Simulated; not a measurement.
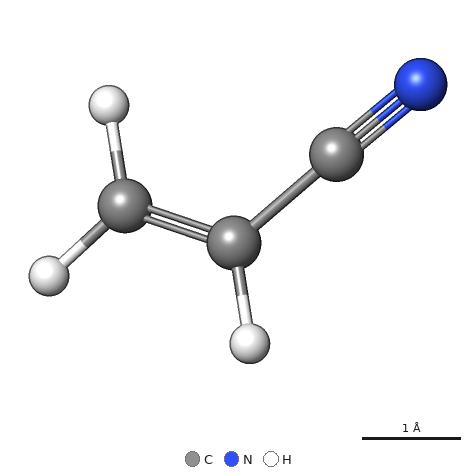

The structure as it stands in the input.

The calculation was set up as follows.

```yaml
crystal:
  periodic: [false, false, false]
  atoms:
    - {symbol: C, position_ang: [-0.532304, 0.819550, -0.356884]}
    - {symbol: C, position_ang: [0.380810, 0.095684, 0.282660]}
    - {symbol: C, position_ang: [0.422390, -1.325437, 0.212475]}
    - {symbol: N, position_ang: [0.473428, -2.475338, 0.168860]}
    - {symbol: H, position_ang: [-1.296075, 0.356483, -0.969477]}
    - {symbol: H, position_ang: [-0.532226, 1.899447, -0.279046]}
    - {symbol: H, position_ang: [1.145177, 0.561509, 0.895711]}
basis:
  gaussian: {orbitals: "6-31G*"}
hamiltonian: {xc: {name: r2SCAN}}
md: {timestep: 1 fs, n_steps: 30, ensemble: nvt_nose_hoover, temperature: 500, initial_velocities: maxwell_boltzmann, seed: 132}
```

It was started with:

```sh
dft run in.yaml --threads 4 --pin off --events-out ev --progress --plain --max-ram 10444MiB
```

Result (its end):

```
mean field -4645.36957269 eV, -170.7141830516 hartree, gradient 2.4e-5 eV, S^2 0.000000; 1 other end points of the search recorded, 0 dependent functions left out
the calculation of the forces begins
reference -4645.36957772 eV, -170.7141832367 hartree; 14, 14 occupied and 52, 52 virtual orbitals, 797 factors
md step    30: t =    30.00 fs  T =   241.3 K  F+E_penalty+E_count = -4645.36957269 eV  E_kin = 0.155977 eV  conserved = -4645.22034390 eV  (47 SCF iters)
Total energy: -4645.36957772 eV, -170.7141832367 hartree
Atom 0 at    -0.541763     0.761294    -0.369188 Å, force     0.186509    -1.216331     0.210743 eV/Å
Atom 1 at     0.431775     0.121585     0.300796 Å, force     0.076392     0.613696     0.655806 eV/Å
Atom 2 at     0.483152    -1.320401     0.255484 Å, force     0.306551     5.192722     0.362056 eV/Å
Atom 3 at     0.399203    -2.443274     0.122212 Å, force    -0.131224    -4.510045    -0.357579 eV/Å
Atom 4 at    -1.233894     0.162673    -0.926858 Å, force    -0.448533    -0.157266    -0.507120 eV/Å
Atom 5 at    -0.726700     1.805401    -0.321546 Å, force     0.142668     0.966129     0.094219 eV/Å
Atom 6 at     1.090289     0.729333     0.961828 Å, force    -0.132363    -0.888906    -0.458125 eV/Å
Dipole moment:    -0.086461     0.798220     0.024250 e Å
```

Self-consistency was reached.

The calculation behind this (7 atoms in its input) needed 22 s of wall time on 4 threads of Arm Neoverse V1. The host was shared, so the time is rough. The program was a development build.
